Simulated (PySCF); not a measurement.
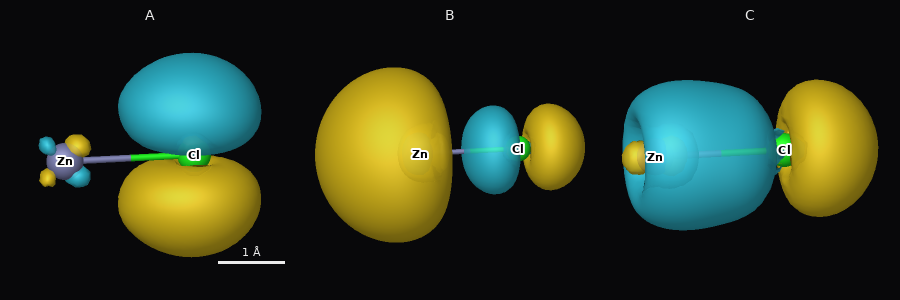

The picture shows: ZnCl (charge +1). Three frontier orbitals, each drawn at the value that holds 80 % of its norm (yellow and cyan are the two phases), in no order; of a degenerate pair one member is drawn.

Method: PBE0/cc-pVDZ(-PP), non-relativistic Hamiltonian with scalar-relativistic core potentials where named, at a bond length of 2.041 Å (PySCF).

Label each orbital by symmetry, say whether it is occupied, and order them by energy.

Answer. Orbital C: σ, occupied, −17.17 eV; shared between the atoms (Zn 35 %, Cl 65 %).
Orbital A: π, occupied, −15.10 eV; mainly on Cl (95 %).
Orbital B: σ, empty, −11.20 eV; mainly on Zn (85 %).
